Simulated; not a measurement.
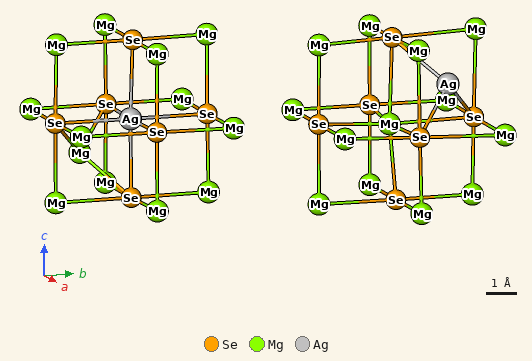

Two geometries of a defect cell of composition Se$_{32}$Mg$_{32}$Ag, drawn at one scale. One is the start of a relaxation, the other its converged end. Style: ball-and-stick. Shown: the atoms within 4.2 Å of the atom that moves most (axes of the cell of the calculation (origin shifted)), slightly off an axis.

Level of theory: DFT, PBEsol, PAW, plane waves. (plane-wave cutoff 420 eV; k-point mesh 1 × 1 × 1; mesh shifted by (0.25, 0.25, 0.25); collinear spin; atoms relaxed in a fixed cell; force threshold 0.03 eV/Å; at most 80 steps)

### Which of the two is the end point?

The right one is the relaxed one. After 14 geometry steps the energy has fallen by 4.394 eV per cell of the calculation. The largest force component goes from 2.4 to 0.02 eV/Å. The Ag atom moves most: 2.37 Å along [1 1 1]. By element the largest moves are Ag 2.37 Å, Mg 1.99 Å, Se 0.25 Å. The cell doesn't change. Among the contacts that change: Ag–Se 2.665 → 4.590 Å, Ag–Se 2.712 → 4.590 Å, Mg–Se 4.527 → 2.987 Å, Mg–Mg 2.296 → 3.648 Å. New bonds form: Mg–Se (4.51 → 2.99 Å), Mg–Se (4.53 → 2.99 Å). Bonds break: Ag–Se (2.67 → 4.59 Å), Ag–Se (2.68 → 4.59 Å), Ag–Se (2.71 → 4.59 Å). Bond angles that change, for instance: Se–Ag–Se 88.4° → 108.2°, Se–Ag–Se 89.4° → 108.2°, Se–Mg–Se 109.6° → 97.4°.

Timing: the PBEsol relaxation behind this (65 atoms in its input) took 33 s on one NVIDIA GB300 GPU, with 8 threads of Arm Neoverse V2. Command: `dft run in.yaml --threads 8 --pin off --max-ram 118750MiB --runs-dir r --events-out ev --progress --plain --backend cuda --devices 0,`. The host was shared with other jobs. The program was a development build.
